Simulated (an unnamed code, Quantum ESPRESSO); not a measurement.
# Rh(100), 3 layers, 2×2 cell, Na on a bridge site: simulated STM images, part 5 of 5

Wanted: constant-height and constant-current maps of Rh(100), 3 layers, 2×2 cell, Na on a bridge site.

Quantum ESPRESSO 7.5; plane-wave DFT, PBEsol, GBRV ultrasoft pseudopotentials; geometry and cross-check by the unnamed code with PAW datasets.

So far. Step 2 (Relaxation with the unnamed code): The relaxation lowers the energy by 14 meV an atom. Held were the atoms numbered 1, 2, 3 and 4; the forces quoted are those on the free ones. Step 4 (Electrostatic potential): The vacuum slopes by 271 meV/Å, alike on both sides: the field of the images of an uncorrected polar slab, so these levels are no clean work functions.

## (11) SCF with pw.x, with no smearing, no degauss and occupations = fixed

Another try, with an input changed as a hurried user might.

File scf.bad.in:

```
&control
  prefix = 'scf.bad'
  outdir = './out'
  pseudo_dir = './pseudo'
  calculation = 'scf'
  tprnfor = .true.
/
&system
  ibrav = 0
  nat = 13
  ntyp = 2
  ecutwfc = 40
  ecutrho = 200
  occupations = 'fixed'
/
&electrons
  conv_thr = 1e-07
  mixing_beta = 0.4
  electron_maxstep = 100
  mixing_mode = 'local-TF'
/
ATOMIC_SPECIES
  Rh  102.9055  rh_pbesol_v1.4.uspp.F.UPF
  Na  22.9898  na_pbesol_v1.5.uspp.F.UPF
CELL_PARAMETERS angstrom
  5.37401153700000 0.00000000000000 0.00000000000000
  0.00000000000000 5.37401153700000 0.00000000000000
  0.00000000000000 0.00000000000000 20.80000000000000
ATOMIC_POSITIONS crystal
  Rh  0.000000000000 0.000000000000 0.360576923100
  Rh  0.000000000000 0.500000000000 0.360576923100
  Rh  0.500000000000 0.000000000000 0.360576923100
  Rh  0.500000000000 0.500000000000 0.360576923100
  Rh  0.250000000000 0.250708048517 0.450420611261
  Rh  0.250000000000 0.749291951483 0.450420611261
  Rh  0.750000000000 0.251601785897 0.450226190222
  Rh  0.750000000000 0.748398214103 0.450226190222
  Rh  -0.002205126283 0.000000000000 0.538251546574
  Rh  0.000345428361 0.500000000000 0.540843975301
  Rh  0.502205126283 0.000000000000 0.538251546574
  Rh  0.499654571639 0.500000000000 0.540843975301
  Na  0.250000000000 0.000000000000 0.657340554846
K_POINTS automatic
  4 4 1 0 0 0
```

On the command line:

```sh
$ OMP_NUM_THREADS=1 mpirun -n 8 pw.x -nk 1 -in scf.bad.in > scf.bad.out
```

Log:

```text
[banner, memory and clock lines left out]
Program PWSCF v.7.5 starts

          URL

     Message from routine setup:
     the system is metallic, specify occupations
     Message from routine setup:
     using ibrav=0 with symmetry is DISCOURAGED, use correct ibrav instead

     bravais-lattice index     =            0
     lattice parameter (alat)  =      10.1554  a.u.
     unit-cell volume          =    4053.7515 (a.u.)^3
     number of atoms/cell      =           13
     number of atomic types    =            2
     number of electrons       =       189.00
     number of Kohn-Sham states=           95
     kinetic-energy cutoff     =      40.0000  Ry
     charge density cutoff     =     200.0000  Ry
     scf convergence threshold =      1.0E-07
     mixing beta               =       0.4000
     number of iterations used =            8  local-TF  mixing
     Exchange-correlation= SLA  PW   PSX  PSC
                           (   1   4  10   8   0   0   0)

     celldm(1)=  10.155410  celldm(2)=   0.000000  celldm(3)=   0.000000
     celldm(4)=   0.000000  celldm(5)=   0.000000  celldm(6)=   0.000000

     crystal axes: (cart. coord. in units of alat)
               a(1) = (   1.000000   0.000000   0.000000 )
               a(2) = (   0.000000   1.000000   0.000000 )
               a(3) = (   0.000000   0.000000   3.870479 )

     reciprocal axes: (cart. coord. in units 2 pi/alat)
               b(1) = (  1.000000  0.000000  0.000000 )
               b(2) = (  0.000000  1.000000  0.000000 )
               b(3) = (  0.000000  0.000000  0.258366 )

     PseudoPot. # 1 for Rh read from file:
     ./pseudo/rh_pbesol_v1.4.uspp.F.UPF
     Pseudo is Ultrasoft + core correction, Zval = 15.0
     Generated by new atomic code, or converted to UPF format
     Using radial grid of  969 points,  7 beta functions with:
                l(1) =   0
                l(2) =   0
                l(3) =   1
                l(4) =   1
                l(5) =   2
                l(6) =   2
                l(7) =   2
     Q(r) pseudized with  8 coefficients,  rinner =    1.200   1.200   1.200
                                                       1.200   1.200

     PseudoPot. # 2 for Na read from file:
     ./pseudo/na_pbesol_v1.5.uspp.F.UPF
     Pseudo is Ultrasoft, Zval =  9.0
     Generated by new atomic code, or converted to UPF format
     Using radial grid of  819 points,  5 beta functions with:
                l(1) =   0
                l(2) =   0
                l(3) =   1
                l(4) =   1
                l(5) =   2
     Q(r) pseudized with  8 coefficients,  rinner =    1.250   1.250   1.250
                                                       1.250   1.250

     atomic species   valence    mass     pseudopotential
     Rh               15.00   102.90550     Rh( 1.00)
     Na                9.00    22.98980     Na( 1.00)

[...]
-1.2967  -1.2751  -1.2702  -1.2631  -1.2346  -1.2258  -1.2074  -1.1941
    -0.7651  -0.7547  -0.7511  -0.7403  -0.4360  -0.4182  -0.4094  -0.3951
    -0.3713  -0.3457  -0.3396  -0.3385  -0.2817  -0.2770  -0.2708

          k = 0.2500 0.0000 0.0000 ( 17338 PWs)   bands (ev):

   -51.2904 -46.4937 -46.4530 -46.4404 -46.3846 -46.2428 -46.2279 -46.2146
   -46.1383 -46.1105 -46.0891 -46.0662 -46.0308 -45.7081 -45.6817 -45.6684
   -45.6509 -45.6329 -45.6212 -45.6004 -45.5848 -45.4290 -45.4127 -45.3917
   -45.3851 -45.3803 -45.3658 -45.3609 -45.3581 -45.3531 -45.3437 -45.3376
   -45.3307 -45.3272 -45.3117 -45.3052 -45.2981 -23.3798 -23.3678 -23.3655
    -6.0478  -5.0216  -4.9575  -4.8730  -4.6551  -4.6179  -4.5871  -4.5522
    -4.5262  -4.4943  -4.4059  -4.1545  -3.6269  -3.4616  -3.2900  -3.1869
    -3.0992  -2.8708  -2.8316  -2.6179  -2.5980  -2.4495  -2.4326  -2.1720
    -2.1307  -2.0809  -1.9706  -1.9384  -1.9130  -1.8865  -1.8562  -1.8333
    -1.3751  -1.3110  -1.0397  -0.8997  -0.7955  -0.7618  -0.4960  -0.4900
    -0.2631  -0.1956  -0.0326   0.0056   0.0592   0.1506   0.2044   0.2279
     0.2535   0.2874   0.2989   0.5277   0.6241   0.6972   0.9907

          k =-0.5000 0.0000 0.0000 ( 17268 PWs)   bands (ev):

   -51.2904 -46.4722 -46.4711 -46.3032 -46.2839 -46.2514 -46.2318 -46.2301
   -46.2267 -46.1675 -46.1632 -46.0504 -46.0467 -45.6771 -45.6748 -45.6425
   -45.6410 -45.5574 -45.5319 -45.5136 -45.5120 -45.4874 -45.4861 -45.4772
   -45.4753 -45.3861 -45.3851 -45.3785 -45.3783 -45.3569 -45.3539 -45.3443
   -45.3441 -45.3163 -45.3152 -45.3053 -45.3053 -23.3799 -23.3678 -23.3655
    -5.3061  -5.2906  -4.4548  -4.4326  -4.3791  -4.3785  -4.2713  -4.2628
    -4.2591  -4.2576  -4.0641  -4.0435  -3.8496  -3.8407  -3.6841  -3.6789
    -3.1736  -3.1624  -2.6647  -2.6484  -2.4367  -2.4332  -1.9861  -1.9599
    -1.9104  -1.8888  -1.7893  -1.7712  -1.6722  -1.6395  -1.5031  -1.4450
    -1.4439  -1.4043  -1.3404  -1.3294  -0.9925  -0.9688  -0.9463  -0.9432
    -0.9388  -0.9131  -0.4747  -0.4212  -0.1781  -0.1542  -0.1128  -0.1123
     0.0050   0.0201   0.0969   0.1021   0.2375   0.3124   0.6303

          k =-0.5000 0.2500 0.0000 ( 17322 PWs)   bands (ev):

   -51.2904 -46.4141 -46.4130 -46.2944 -46.2751 -46.2568 -46.2371 -46.2178
   -46.2141 -46.1725 -46.1686 -46.1158 -46.1122 -45.6275 -45.6256 -45.6046
   -45.6043 -45.5500 -45.5245 -45.5088 -45.5082 -45.4861 -45.4852 -45.4792
   -45.4763 -45.3837 -45.3831 -45.3786 -45.3779 -45.3755 -45.3739 -45.3617
   -45.3612 -45.3519 -45.3505 -45.3439 -45.3436 -23.3799 -23.3677 -23.3656
    -4.9208  -4.9064  -4.2182  -4.1983  -4.1878  -4.1852  -4.0513  -4.0475
    -3.9470  -3.9392  -3.9290  -3.9274  -3.6957  -3.6899  -3.6485  -3.6440
    -3.0836  -3.0719  -2.6609  -2.6375  -2.4997  -2.4924  -2.2242  -2.2192
    -2.0893  -2.0497  -2.0261  -2.0251  -1.7557  -1.7465  -1.7367  -1.7311
    -1.2456  -1.2005  -1.0683  -1.0593  -1.0425  -1.0148  -1.0002  -0.9925
    -0.8926  -0.8374  -0.7038  -0.6952  -0.5754  -0.5704  -0.2292  -0.2055
    -0.1582  -0.1497   0.0728   0.0784   0.1073   0.1101   0.3796

     highest occupied, lowest unoccupied level (ev):     0.9041   -0.2708

     WARNING: integrated charge=   188.00000000, expected=   189.00000000

 %%%%%%%%%%%%%%%%%%%%%%%%%%%%%%%%%%%%%%%%%%%%%%%%%%%%%%%%%%%%%%%%%%%%%%%%%%%%%%
     Error in routine electrons (1):
     charge is wrong: smearing is needed
 %%%%%%%%%%%%%%%%%%%%%%%%%%%%%%%%%%%%%%%%%%%%%%%%%%%%%%%%%%%%%%%%%%%%%%%%%%%%%%

     stopping ...
[the rest left out]
[key lines of the parts left out:]
total energy              =   -2148.50467205 Ry
```

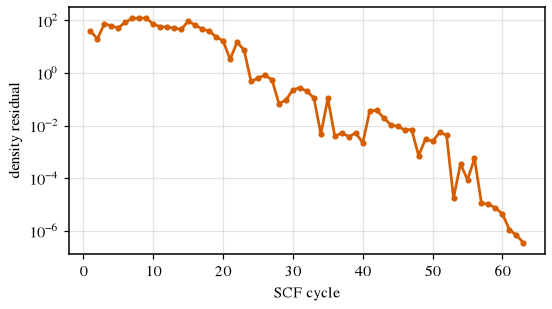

Residual by cycle in this run.

The program stopped the run after its cycles had begun.

After 63 cycles the residual stands at 3.5e-7, still falling.

The fault put into the input: fixed occupations for a metal (system.occupations = "fixed", system.smearing left out and system.degauss left out).

The message: “electrons (1): charge is wrong: smearing is needed”. Fixed occupations need an even electron count and a gap; a metal needs smearing.

## (12) What came out

```yaml
corrugation_minus_0p5_to_0_ev_current_set_at_2p5_a: 0.83 Å
corrugation_minus_0p5_to_0_ev_current_set_at_3p5_a: 0.54 Å
corrugation_0_to_0p5_ev_current_set_at_2p5_a: 0.91 Å
corrugation_0_to_0p5_ev_current_set_at_3p5_a: 0.59 Å
corrugation_minus_1p5_to_0_ev_current_set_at_2p5_a: 0.80 Å
corrugation_minus_1p5_to_0_ev_current_set_at_3p5_a: 0.59 Å
```

**Reading.** The largest range of heights, 0.91 Å, belongs to the window 0 to 0.5 eV. For filled states (-0.5 to 0 eV) the brightest point lies 0.0 Å, in the plane, from a top Na atom, and the map's contrast (largest over least) is 3.3. For empty states (0 to 0.5 eV) the brightest point lies 0.0 Å, in the plane, from a top Na atom, and the map's contrast (largest over least) is 3.4. Corrugations from the two codes differ by at most 0.15 Å; the cause was not traced. The unnamed code ran under PBE. The images are Tersoff-Hamann maps for an s-wave tip at heights below those of a real microscope, with no tip-induced band bending.

[Logs are printed without paths, hosts, clocks, repeated set-up lines and the standing remarks that a program may print on its own settings, such as how far it seeks lower states.]

[Hosts, paths, dates, database ids (printed as entryN), source tags and the programs' standing remarks are cut or masked in the printed files.]

[Maps of the electrostatic potential energy from the unnamed code leave out the sawtooth potential of an applied field or a dipole correction, so their vacuum need not be flat; planar profiles and work functions include it.]
